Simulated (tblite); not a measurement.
# C7H17NSi: the cost of one run

Computed with tblite 0.8.0 and PySCF 2.14.0, with density-fitted response routines of our own, on a single molecule in the gas phase. Atoms count from 0, in the outputs and in this text.

### 1 The starting structure

26 atoms, charge 0, multiplicity 1; geometry from: force field or distance geometry start.

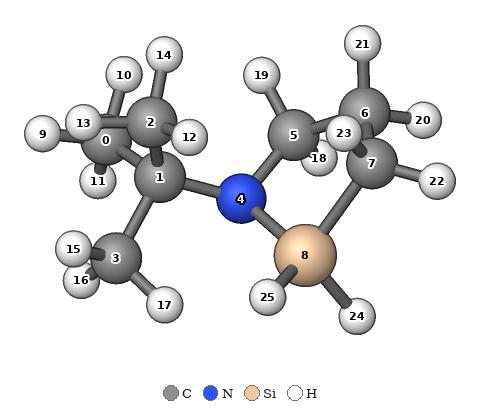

As it starts; carbon grey, nitrogen blue, silicon light orange, hydrogen white, atoms numbered; sticks join atoms by distance.

### 2 Relaxing the molecule with GFN2-xTB

Job settings and geometry (Å):

```
{"job": {"kind": "relax", "xc": "GFN2-xTB", "basis": "xTB"}, "charge": 0, "multiplicity": 1}
C     -2.121200     0.300300    -0.989300
C     -1.080000    -0.190900    -0.021900
C     -1.123400     0.729000     1.155100
C     -1.632700    -1.523600     0.465500
N      0.183000    -0.462900    -0.580100
C      0.869700     0.589000    -1.231300
C      2.081500     1.065000    -0.551700
C      2.423000     0.316200     0.677700
Si     1.407700    -1.254000     0.372000
H     -3.073300     0.346100    -0.391100
H     -1.949600     1.350400    -1.320600
H     -2.319600    -0.402100    -1.822800
H     -0.386800     0.566200     1.947000
H     -2.166800     0.658600     1.564200
H     -1.034300     1.811700     0.824700
H     -2.203300    -1.383500     1.420200
H     -2.272900    -1.955500    -0.319400
H     -0.771900    -2.203700     0.642000
H      1.172900     0.209200    -2.235800
H      0.256000     1.496900    -1.471100
H      2.944500     0.983900    -1.256900
H      1.993500     2.176900    -0.383000
H      3.505000     0.112100     0.744100
H      2.061300     0.806100     1.612500
H      2.208100    -2.203100    -0.423000
H      1.008300    -1.915600     1.586300
```

Started as:

```console
$ OMP_NUM_THREADS=1 python probes_run.py task.json out
```

The driver reads the jobs from task.json and runs them one after another.

**Question.** How long does this first job take on 1 thread of Arm Neoverse N1, shared host?

About 3.8 s.
